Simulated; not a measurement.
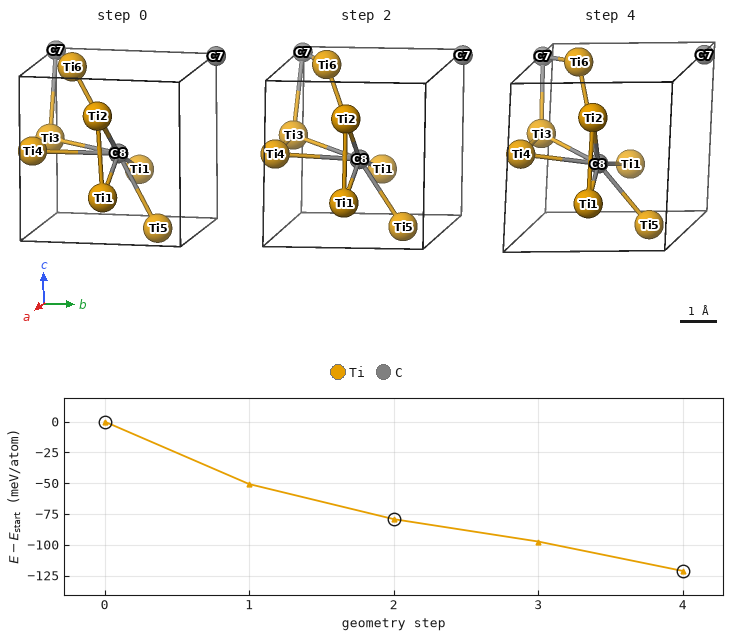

Frames of a relaxation of a crystal of Ti3C (built on the A15_223 type) (coarse preliminary run), marked on the history of the run. A ball-and-stick model of the cell of the calculation, seen slightly off an axis.

Case: A15 type (Pm-3n, No. 223); cell x1, atoms moved at random (sigma 0.1 Å) and cell strained at random (1.5 %), then relaxed without symmetry.

These are results of DFT PBE, scalar-relativistic, plane waves, PAW, not measurements.

The input:
```yaml
crystal:
  lattice:
    - [4.6220751807, 0.0255484009, 0.0818062781]
    - [0.0255484009, 4.6738108632, 0.0189951837]
    - [0.0818062781, 0.0189951837, 4.7762760577]
  atoms:
    - { symbol: Ti, position: [-0.0082785059, 0.5135948234, 0.2789285195] }
    - { symbol: Ti, position: [-0.0305294691, 0.47982962, 0.7700164631] }
    - { symbol: Ti, position: [0.2509483167, 0.0165542835, 0.4950804099] }
    - { symbol: Ti, position: [0.7230839711, 1.015359726, 0.499054028] }
    - { symbol: Ti, position: [0.51882146, 0.7467676421, 1.0204516005] }
    - { symbol: Ti, position: [0.5195987185, 0.220617968, 0.9830034219] }
    - { symbol: C, position: [0.0166772386, 0.0041781639, -0.0111568818] }
    - { symbol: C, position: [0.5096782701, 0.5030977731, 0.4646224387] }
basis:
  ecutwfc: 420
kpoints:
  mp_grid: { grid: [6, 6, 6] }
hamiltonian:
  xc: pbe
scf:
  occupations: { method: gaussian, width: 0.1 }
output:
  forces: true
  stress: true
  eigenvalues: true
relax:
  adjacent_minimum: "off"
  f_tol: 0.015
  max_steps: 120
  cell: { stress_tol: 0.15 }
```

Launched with:
```bash
dft run input.yaml --threads 1 --pin off --max-ram 2560MiB --backend cpu --events-out ev --progress --plain --runs-dir out
```

### What happens along the run?

The run was cut off at its time limit before the relaxation converged, so the last structure is only a point on the way. Over 4 geometry steps the energy falls by 121 meV per atom. The largest force component goes from 1.6 to 0.57 eV/Å. Pressure: 2.06 GPa at the start and 1.98 GPa at the end. C8 moves most relative to the cell: 0.44 Å along [1 −1 −1]. By element the largest moves are C 0.44 Å, Ti 0.38 Å. Cell: a 4.623 → 4.756 Å (+2.9 %), b 4.674 → 4.694 Å (+0.4 %), c 4.777 → 4.851 Å (+1.6 %), α 89.5° → 84.9°, β 88.0° → 95.5°, γ 89.4° → 92.6°. Volume +4.0 %. Some distances before and after: Ti2–C8 2.851 → 3.534 Å, Ti6–C7 2.501 → 3.173 Å, Ti5–C8 2.899 → 3.514 Å, Ti4–C7 2.749 → 3.329 Å. Bond angles that change, for instance: Ti1–Ti2–C7 118.5° → 99.6°, Ti5–Ti6–C8 122.3° → 104.0°, C8–Ti6–C8 122.1° → 139.3°. The space group stays P1 (No. 1). The run took 8.6 min on 1 thread of Intel(R) Xeon(R) Platinum 8259CL CPU @ 2.50GHz (Skylake/Cascade Lake), with other jobs on the host, peak memory 0.68 GiB. From step 0 to 2: Ti6 moves most (0.23 Å), volume +1.6 %, energy −79.2 meV per atom. From step 2 to 4: C7 moves most (0.32 Å), volume +2.4 %, energy −42.1 meV per atom.

```
step  E − E(0), meV/atom  largest force component, eV/Å  pressure, GPa  volume, Å³/atom
   0                0.00                         1.5659           2.06           12.893
   1              -50.72                         0.7403           3.43           12.694
   2              -79.19                         0.3373           0.15           13.094
   3              -97.39                         0.3018           1.69           13.154
   4             -121.27                         0.5661           1.98           13.412
```
